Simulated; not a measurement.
# Dielectric response of BeS (110) films, part 4 of 5

Aim: the electronic and static ε of zincblende BeS (110) from films of several thicknesses in a field.

Plane-wave DFT, PBE, built-in PAW (set soft_1); PAW set soft_1 (the session's first sound run).

So far, equivalent conductor thickness p/(ε₀AE) (Å): step 6 (response with the atoms held, 10 atoms, units 5) 7.61; step 9 (ions relaxed) 8.12; step 14 (16 atoms, units 8) 11.8.

### Step 17. Single point on the relaxed film, 24 atoms, units 12

The next thickness, treated alike, so that differences show the interior and the faces cancel.

Contents of input.yaml:

```yaml
crystal:
  lattice:
    - [3.44361002, 0.0, 0.0]
    - [0.0, 4.87, 0.0]
    - [0.0, 0.0, 36.9398551341]
  atoms:
    - { symbol: Be, position: [0.5, 0.5600242858, 0.2537989725] }
    - { symbol: S, position: [0.0, 0.7537360006, 0.2406527822] }
    - { symbol: Be, position: [0.0, -0.0081893137, 0.2881023206] }
    - { symbol: S, position: [0.5, 0.2424480042, 0.289901676] }
    - { symbol: Be, position: [0.5, 0.4938568222, 0.3370043923] }
    - { symbol: S, position: [0.0, 0.7455145218, 0.3362638308] }
    - { symbol: Be, position: [0.0, -0.0066240883, 0.3831147358] }
    - { symbol: S, position: [0.5, 0.2437558205, 0.3833808522] }
    - { symbol: Be, position: [0.5, 0.4938707214, 0.430021479] }
    - { symbol: S, position: [0.0, 0.7439807653, 0.4299104243] }
    - { symbol: Be, position: [0.0, -0.0062816299, 0.4766202884] }
    - { symbol: S, position: [0.5, 0.2439081615, 0.4766835517] }
    - { symbol: Be, position: [0.5, 0.4937183652, 0.5233797119] }
    - { symbol: S, position: [0.0, 0.7439081573, 0.5233164494] }
    - { symbol: Be, position: [0.0, -0.00612929, 0.5699785209] }
    - { symbol: S, position: [0.5, 0.2439807546, 0.5700895763] }
    - { symbol: Be, position: [0.5, 0.4933758976, 0.6168852637] }
    - { symbol: S, position: [0.0, 0.7437558069, 0.616619148] }
    - { symbol: Be, position: [0.0, -0.0061431906, 0.6629956069] }
    - { symbol: S, position: [0.5, 0.2455145088, 0.663736169] }
    - { symbol: Be, position: [0.5, 0.4918106711, 0.7118976789] }
    - { symbol: S, position: [0.0, 0.7424479911, 0.7100983241] }
    - { symbol: Be, position: [0.0, 0.0600242714, 0.7462010274] }
    - { symbol: S, position: [0.5, 0.2537359853, 0.7593472178] }
kpoints:
  mp_grid: { grid: [8, 6, 1] }
hamiltonian:
  xc: pbe
  pseudopotentials: { kind: paw, paw: { folder: soft_1 } }
scf:
  occupations: { method: fixed }
  convergence: { dr2_threshold: 1.0e-09 }
efield:
  axis: 3
  dipole_correction: true
  ramp_position: 0.97
  ramp_width: 0.06
output:
  eigenvalues: true
  dos: { projected: true, e_range: [-7, 7] }
  write_potential: true
  write_density: true
  volumetric_format: npy
checkpoint:
  write: end12.run
  compress: false
  write_wavefunctions: false
```

The run is started by

```sh
$ dft run input.yaml --threads 4 --pin off --max-ram 8192MiB --backend cpu --events-out ev --progress --plain --runs-dir out
```

Numbers of over 12 decimals in the logs are rounded to 6 here.

Log:

```text
[...]
Crystal: 24 atoms, lattice volume = 619.495 Å³
Basis set: ecut = 420 eV, 12037 PW (Γ)
Bands: 72, of which v1, the nominal top of the filled ones, is band 48 counted from 1 (47 counted from 0)
Symmetry: 2 space group operations
k-points: 20 of 48 (time reversal used)
[...]
k-point 1: bands = [... 44 lower, -0.2510, -0.2261, -0.1780, -0.1181, 3.5197, 3.8594, 4.3225, 4.7845, ... 20 higher]
  k-point 2: bands = [... 44 lower, -0.6699, -0.6471, -0.3631, -0.3553, 4.0151, 4.3008, 4.6903, 4.9565, ... 20 higher]
  k-point 19: bands = [... 44 lower, -0.9956, -0.9956, -0.5346, -0.5346, 4.3097, 4.3097, 5.6854, 5.6854, ... 20 higher]
[key lines of the parts left out:]
SCF converged after 11 iterations
Free energy (F): -11962.289865 eV
Fermi energy:    0.042668 eV
Dipole field:    D = -0.000000 V/Å  (p = -0.000001 e·Å, saw-weighted, corrected)
Work function:   Φ+ = 6.4559 eV   Φ− = 6.4559 eV
```

Elapsed: 73 s, on 4 threads of Arm Neoverse N1, shared host; peak memory 1.7 GiB; 4.8 min of CPU time.

Running mean over 1.722 Å of the planar mean; the ramp of the sawtooth is left out. The electron's electrostatic potential energy less the highest filled level by z:

```
z (Å)  electron's electrostatic potential energy less the highest filled level (eV)
  5.0                                                                          6.46
  7.5                                                                          5.35
 10.0                                                                         -3.43
 12.5                                                                         -2.77
 15.0                                                                         -2.79
 17.5                                                                         -2.80
 20.0                                                                         -2.79
 22.5                                                                         -2.80
 25.0                                                                         -2.71
 27.5                                                                         -2.64
 30.0                                                                          6.26
 32.5                                                                          6.46
```

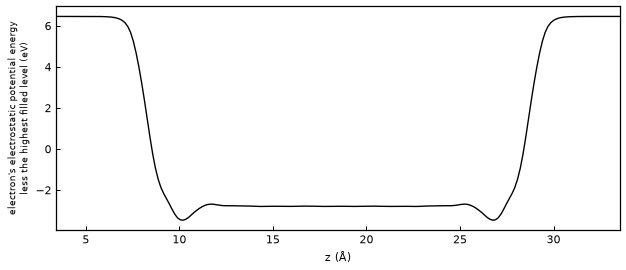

Electron's electrostatic potential energy less the highest filled level, plotted against z.

The gap is 2.84 eV, with the valence edge 6.46 eV and the conduction edge 3.62 eV under the upper vacuum level.

### Step 18. Atoms held, 24 atoms, units 12, field 0.1 V/Å

Edit input.yaml of step 17 so:

```diff
@@ -37,3 +37,3 @@
   occupations: { method: fixed }
-  convergence: { dr2_threshold: 1.0e-09 }
+  convergence: { dr2_threshold: 1.0e-10 }
 efield:
@@ -41,7 +41,6 @@
   dipole_correction: true
-  ramp_position: 0.97
-  ramp_width: 0.06
+  ramp_position: 0.9691
+  ramp_width: 0.0617
+  amplitude: 0.1
 output:
-  eigenvalues: true
-  dos: { projected: true, e_range: [-7, 7] }
   write_potential: true
@@ -49,5 +48 @@
   volumetric_format: npy
-checkpoint:
-  write: end12.run
-  compress: false
-  write_wavefunctions: false
```

Log:

```text
[...]
Crystal: 24 atoms, lattice volume = 619.495 Å³
Basis set: ecut = 420 eV, 12037 PW (Γ)
Bands: 72, of which v1, the nominal top of the filled ones, is band 48 counted from 1 (47 counted from 0)
Symmetry: 2 space group operations
k-points: 20 of 48 (time reversal used)
[...]
k-point 0: bands = [... 44 lower, -0.1131, -0.0254, 0.0480, 0.1068, 3.2989, 3.6870, 4.1625, 4.6391, ... 20 higher]
  k-point 1: bands = [... 44 lower, -0.2530, -0.2094, -0.1400, -0.0428, 3.4942, 3.8687, 4.3253, 4.7429, ... 20 higher]
  k-point 2: bands = [... 44 lower, -0.6466, -0.6167, -0.4977, -0.2099, 3.9819, 4.3112, 4.6843, 4.9070, ... 20 higher]
  k-point 19: bands = [... 44 lower, -1.0417, -0.8947, -0.6915, -0.3737, 4.1347, 4.4837, 5.6505, 5.6845, ... 20 higher]
[key lines of the parts left out:]
SCF converged after 12 iterations
Free energy (F): -11962.297920 eV
Fermi energy:    0.106756 eV
Dipole field:    D = 0.047062 V/Å  (p = 0.161118 e·Å, saw-weighted, corrected)
```

The job ended after 75 s (4 threads; peak memory 1.7 GiB).

The dipole is 0.161 e·Å, and the gap on the mesh 2.629 eV.

### Step 19. Atoms held, 24 atoms, units 12, field -0.1 V/Å

Edit input.yaml of step 18 so:

```diff
@@ -43,3 +43,3 @@
   ramp_width: 0.0617
-  amplitude: 0.1
+  amplitude: -0.1
 output:
```

Log:

```text
[...]
Crystal: 24 atoms, lattice volume = 619.495 Å³
Basis set: ecut = 420 eV, 12037 PW (Γ)
Bands: 72, of which v1, the nominal top of the filled ones, is band 48 counted from 1 (47 counted from 0)
Symmetry: 2 space group operations
k-points: 20 of 48 (time reversal used)
[...]
k-point 0: bands = [... 44 lower, -0.1133, -0.0256, 0.0478, 0.1066, 3.2987, 3.6868, 4.1623, 4.6389, ... 20 higher]
  k-point 1: bands = [... 44 lower, -0.2532, -0.2096, -0.1402, -0.0430, 3.4940, 3.8685, 4.3251, 4.7427, ... 20 higher]
  k-point 2: bands = [... 44 lower, -0.6468, -0.6169, -0.4979, -0.2101, 3.9818, 4.3110, 4.6841, 4.9068, ... 20 higher]
  k-point 19: bands = [... 44 lower, -1.0419, -0.8949, -0.6917, -0.3739, 4.1345, 4.4835, 5.6503, 5.6843, ... 20 higher]
[key lines of the parts left out:]
SCF converged after 12 iterations
Free energy (F): -11962.297920 eV
Fermi energy:    0.106561 eV
Dipole field:    D = -0.047062 V/Å  (p = -0.161119 e·Å, saw-weighted, corrected)
```

Elapsed: 75 s, on 4 threads; peak memory 1.7 GiB; 4.9 min of CPU time.

The dipole is -0.161 e·Å, and the gap on the mesh 2.629 eV.

### Step 20. Response with the atoms held, 24 atoms, units 12

This step: plane-wave DFT, PBE, built-in PAW (set soft_1); response to a field along the normal, atoms held; PAW set soft_1.

Local field over the applied field, running mean. From the potentials at -0.1 and 0.1 V/Å; running mean over 1.722 Å, taken twice. Table of local field over applied field by z:

```
z (Å)  local field over applied field
    4                           1.000
    6                           0.972
    8                           0.538
   10                           0.173
   12                           0.187
   14                           0.189
   16                           0.190
   18                           0.190
   20                           0.190
   22                           0.190
   24                           0.186
   26                           0.186
   28                           0.266
   30                           0.854
   32                           0.997
```

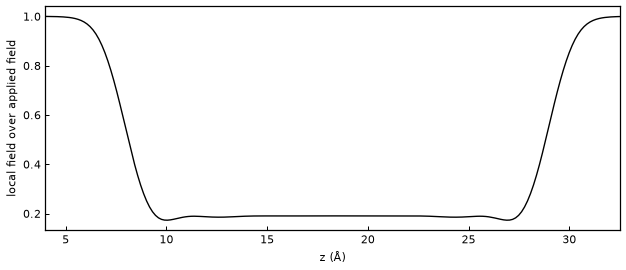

Local field over applied field against z.

The induced dipole is that of a conductor 17.38 Å thick.

### Step 21. Relaxing in the field, 24 atoms, units 12, field 0.05 V/Å

This step: plane-wave DFT, PBE, built-in PAW (set soft_1); PAW set soft_1.

The same pair of relaxations in the field for this thickness.

Edit input.yaml of step 19 so:

```diff
@@ -41,5 +41,8 @@
   dipole_correction: true
-  ramp_position: 0.9691
-  ramp_width: 0.0617
-  amplitude: -0.1
+  ramp_position: 0.97
+  ramp_width: 0.06
+  amplitude: 0.05
+relax:
+  f_tol: 0.0006
+  max_steps: 70
 output:
```

Log:

```text
[...]
Crystal: 24 atoms, lattice volume = 619.495 Å³
Basis set: ecut = 420 eV, 12037 PW (Γ), exchange–correlation on 48×72×500 points (8 copies of the dense FFT grid, shifted against one another)
Bands: 72, of which v1, the nominal top of the filled ones, is band 48 counted from 1 (47 counted from 0)
Symmetry: 2 space group operations
k-points: 20 of 48 (time reversal used)
[...]
- { symbol: Be, position: [0.500000, 0.493536, 0.616898] }
    - { symbol: S, position: [0, 0.743910, 0.616602] }
    - { symbol: Be, position: [0, -0.00594556, 0.663020] }
    - { symbol: S, position: [0.500000, 0.245720, 0.663712] }
    - { symbol: Be, position: [0.500000, 0.492060, 0.711920] }
    - { symbol: S, position: [0, 0.742717, 0.710085] }
    - { symbol: Be, position: [0, 0.060266, 0.746235] }
    - { symbol: S, position: [0.500000, 0.254124, 0.759325] }
[key lines of the parts left out:]
SCF converged after 5 iterations
Free energy (F): -11962.291225 eV
Fermi energy:    0.054632 eV
Dipole field:    D = 0.025099 V/Å  (p = 0.085926 e·Å, saw-weighted, corrected)
```

Run time: 3 min. Hardware: 4 threads; peak memory 1.4 GiB; 12 min of CPU time.

No atom moved by 0.005 Å in the relaxation.

The relaxation took 5 steps and lowered the energy by 1.4e-4 eV; the largest force on the free atoms ends at 1.1e-4 eV/Å.

The dipole is 0.0859 e·Å, and the gap on the mesh 2.773 eV.

### Step 22. Field on, atoms free, 24 atoms, units 12, field -0.05 V/Å

The opposite sign, again from the field-free geometry; the difference of the two cancels what relaxes without a field.

Edit input.yaml of step 21 so:

```diff
@@ -43,3 +43,3 @@
   ramp_width: 0.06
-  amplitude: 0.05
+  amplitude: -0.05
 relax:
```

Log:

```text
[...]
Crystal: 24 atoms, lattice volume = 619.495 Å³
Basis set: ecut = 420 eV, 12037 PW (Γ), exchange–correlation on 48×72×500 points (8 copies of the dense FFT grid, shifted against one another)
Bands: 72, of which v1, the nominal top of the filled ones, is band 48 counted from 1 (47 counted from 0)
Symmetry: 2 space group operations
k-points: 20 of 48 (time reversal used)
[...]
- { symbol: Be, position: [0.500000, 0.493201, 0.616869] }
    - { symbol: S, position: [0, 0.743570, 0.616634] }
    - { symbol: Be, position: [0, -0.00642737, 0.662985] }
    - { symbol: S, position: [0.500000, 0.245252, 0.663756] }
    - { symbol: Be, position: [0.500000, 0.491484, 0.711888] }
    - { symbol: S, position: [0, 0.742070, 0.710110] }
    - { symbol: Be, position: [0, 0.059730, 0.746168] }
    - { symbol: S, position: [0.500000, 0.253358, 0.759377] }
[key lines of the parts left out:]
SCF converged after 5 iterations
Free energy (F): -11962.291225 eV
Fermi energy:    0.054632 eV
Dipole field:    D = -0.025098 V/Å  (p = -0.085926 e·Å, saw-weighted, corrected)
```

Elapsed: 3 min, on 4 threads; peak memory 1.4 GiB.

Hardly anything moved in the relaxation; the energy changed by under 0.2 meV an atom.

The relaxation took 5 steps and lowered the energy by 1.4e-4 eV; the largest force on the free atoms ends at 1.1e-4 eV/Å.

The dipole is -0.0859 e·Å, and the gap on the mesh 2.773 eV.

### Step 23. Response with the atoms relaxed, 24 atoms, units 12

This step: plane-wave DFT, PBE, built-in PAW (set soft_1); response to a field along the normal, atoms relaxed; PAW set soft_1.

This step gave:

| Property | Result |
| --- | --- |
| equivalent conductor thickness p/(ε₀AE) | 18.54 Å |
| inner field over outer field | 0.1357 |
| local ε in the middle | 7.370 |

Local field over the applied field, running mean. From the potentials at -0.05 and 0.05 V/Å; running mean over 1.722 Å, taken twice. Table of local field over applied field by z:

```
z (Å)  local field over applied field
    4                           1.000
    6                           0.969
    8                           0.549
   10                          0.0585
   12                           0.158
   14                           0.126
   16                           0.139
   18                           0.136
   20                           0.134
   22                           0.136
   24                           0.140
   26                           0.122
   28                           0.245
   30                           0.824
   32                           0.997
```

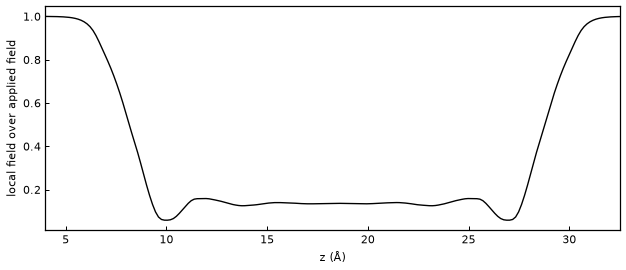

Local field over applied field, plotted against z.

The induced dipole is that of a conductor 18.54 Å thick.

### Step 24. Electronic ε from the series

This step: plane-wave DFT, PBE, built-in PAW (set soft_1); permittivity from the thickness series, atoms held; PAW set soft_1.

Each added layer adds t(1 − 1/ε) to the dipole term, so the slope against thickness gives ε without a choice of where the film ends.

This step gave:

```
slope                : 0.8096
intercept of the fit : 1.873 Å
ε of the interior    : 5.251
```

Table of equivalent conductor thickness by distance between the outer atoms:

```
distance between the outer atoms (Å)  equivalent conductor thickness (Å)
                                7.08                                7.61
                               12.26                                11.8
                               19.16                                17.4
```

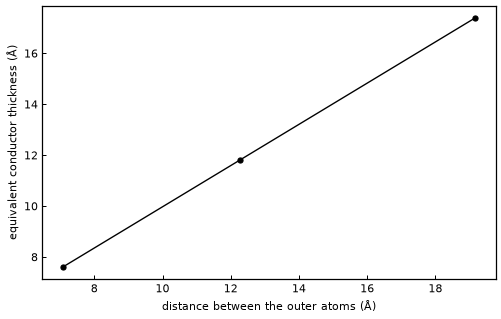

Equivalent conductor thickness, plotted against distance between the outer atoms.

By hand, from the thinnest and the thickest film: slope = (17.385 − 7.606) / (19.160 − 7.082) = 0.810, so ε = 1/(1 − 0.810) = 5.25.

### Step 25. Static ε from the series

This step: plane-wave DFT, PBE, built-in PAW (set soft_1); permittivity from the thickness series, atoms relaxed; PAW set soft_1.

The same fit for the relaxed films. The nearer its slope lies to 1, the more ε hangs on small errors.

Numbers from this step:

```yaml
slope: 0.8630
intercept_of_the_fit: 2.007 Å
eps_of_the_interior: 7.300
```

Table of equivalent conductor thickness by distance between the outer atoms:

```
distance between the outer atoms (Å)  equivalent conductor thickness (Å)
                                7.08                                8.12
                               19.16                                18.5
```

By hand, from the thinnest and the thickest film: slope = (18.543 − 8.119) / (19.161 − 7.083) = 0.863, so ε = 1/(1 − 0.863) = 7.30. One nm of such a film has the capacitance of 3.9/7.30 = 0.53 nm of SiO₂ (its equivalent oxide thickness).

### Step 26. The bulk crystal

This step: plane-wave DFT, PBE, built-in PAW (set soft_1); PAW set soft_1.

System of this step: zincblende BeS. Symmetry: F-43m, No. 216, cubic system. The conventional cell has a = 4.870 Å, b = 4.870 Å, c = 4.870 Å, α = 90.00°, β = 90.00°, γ = 90.00°. Be has 4 S at 2.11 Å nearest. S has 4 Be at 2.11 Å nearest. Farther neighbours and most contacts between anions are not listed.

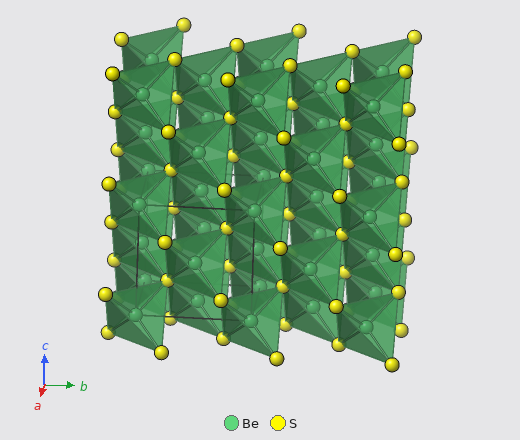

The cell of this step (beryllium green, sulfur yellow). 1×2×2 conventional cells are drawn. Some periodic images of atoms are drawn too.

Band edges are better read in the bulk than in a thin slab, where confinement and surface states shift them. The bulk run gives them against its mean potential.

Contents of input.yaml:

```yaml
crystal:
  lattice:
    - [0.0, 2.435, 2.435]
    - [2.435, 0.0, 2.435]
    - [2.435, 2.435, 0.0]
  atoms:
    - { symbol: Be, position: [0.0, 0.0, 0.0] }
    - { symbol: S, position: [0.25, 0.25, 0.25] }
kpoints:
  mp_grid: { grid: [10, 10, 10] }
  band_path: { path: [VBM, CBM], npoints: 1 }
hamiltonian:
  xc: pbe
  pseudopotentials: { kind: paw, paw: { folder: soft_1 } }
scf:
  occupations: { method: fixed }
  convergence: { dr2_threshold: 1.0e-09 }
output:
  eigenvalues: true
checkpoint:
  write: bulk.run
  compress: false
  write_wavefunctions: false
```

Log:

```text
[...]
Crystal: 2 atoms, lattice volume = 28.875 Å³
Basis set: ecut = 420 eV, 537 PW (Γ)
Bands: 8, of which v1, the nominal top of the filled ones, is band 4 counted from 1 (3 counted from 0)
Symmetry: 24 space group operations
[...]
k-points: 47 of 1000 (time reversal used)
[...]
SCF iter   1: F=—  HF=-997.099100 eV  |F-HF|=—  |Δ(HF+E_count)|=         —  Δρ=4.31e-2  dr2=5.14e-1  ethr=3.10e-3  ⟨swp⟩=4.7  Hψ=2751  notcnv=0  defer=59
[...]
SCF iter   8: F=-996.965780 eV  HF=-996.965780 eV  |F-HF|=2.58e-11  |Δ(HF+E_count)|=  5.85e-10  Δρ=3.17e-7  dr2=3.82e-11  ethr=1.25e-11  ⟨swp⟩=3.8  Hψ=1700  notcnv=0
SCF 1 converged in 8 iterations: F = -996.965780 eV  dr2 = 3.82e-11
[...]
SCF converged after 8 iterations
Free energy (F): -996.965780 eV
[...]
Internal energy: -996.965780 eV  (E = F + TS)
E sigma→0 (E₀):  -996.965780 eV
Fermi energy:    5.197485 eV
[...]
--- Band table (eV; the first three rows and the last of 47) ---
[...]
```

Elapsed: 1.6 s, on 4 threads; peak memory 0.26 GiB.

Numbers from this step:

```yaml
gap_on_the_k_mesh: 3.138 eV
gap_along_the_path: 3.138 eV
smallest_direct_gap_along_the_path: 5.659 eV
gap_the_smaller_of_path_and_mesh: 3.138 eV
```

The gap is 3.14 eV.

### Step 27. Band edges against the vacuum, levels PBE

This step: plane-wave DFT, PBE, built-in PAW (set soft_1); band edges against the vacuum, bulk levels by PBE; PAW set soft_1.

System of this step: BeS (110), 12 units. The cell holds 24 atoms: 12 Be and 12 S. Cell: a = 3.444 Å, b = 4.870 Å, c = 36.940 Å, α = 90.0°, β = 90.0°, γ = 90.0°. It derives from BeS (zincblende BeS). Vacuum lies along c.

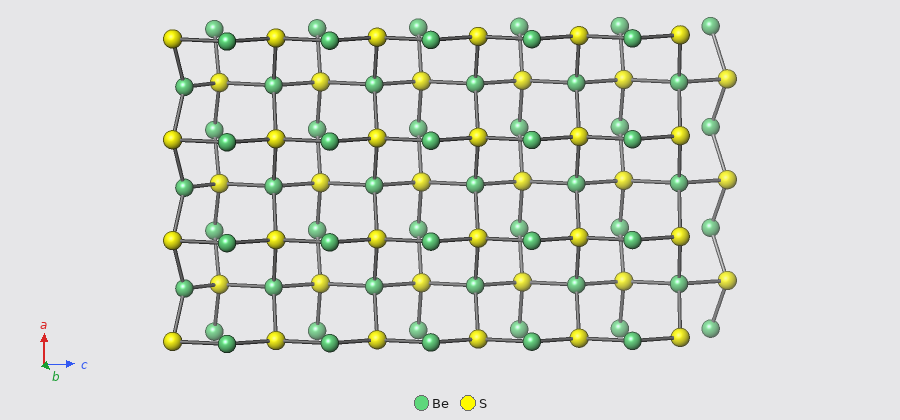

The cell of this step (beryllium green, sulfur yellow). 3×1×1 cells are drawn. Some periodic images of atoms are drawn too.

The averaged potential in the middle of the thickest slab ties the bulk's levels to the vacuum level.

Contents of align.yaml:

```yaml
surface:
  bulk: { run: bulk.run }
  slab: { run: end12.run, axis: 3 }
  face: plus
  period: 1.72181
```

The run is started by

```sh
$ dft align-bands align.yaml -- --threads 4 --pin off
```

Log:

```text
plus face
ionisation energy 6.430 eV
electron affinity 3.292 eV
  bulk: levels by pbe on the potential of pbe; from 17.61 to 19.33 Å its average varies by 0.0097 eV and climbs by +0.0000; the bulk's density to 0.18 %
  vacuum: slopes by 0.0000 eV/Å; line-up 9.2535 eV
  the slab's own level stands -0.026 eV from the bulk's
  of the slab's run: its band edges are its mesh's, and a band can turn off it. A run with kpoints.band_path: { path: [VBM, CBM], npoints: 1 } finds the zone's
```

It took 0.08 s on 4 threads.

Numbers from this step:

* ionisation energy: 6.430 eV
* electron affinity: 3.292 eV
* slab level shift: -0.02566 eV

Check by hand: ionisation energy less affinity, 6.43 − (3.29) = 3.14 eV, is the bulk gap at this level.

The program warns that the averaged potential varies by 0.01 eV in the slab's middle, which these edges carry as an error.

[end of part 4 of 5]

[Logs are printed without paths, hosts, clocks, repeated set-up lines and the standing remarks that a program may print on its own settings, such as how far it seeks lower states.]

[Hosts, paths, dates, database ids (printed as entryN), source tags and the programs' standing remarks are cut or masked in the printed files.]

[Maps of the electrostatic potential energy from the program leave out the sawtooth potential of an applied field or a dipole correction, so their vacuum need not be flat; planar profiles and work functions include it.]
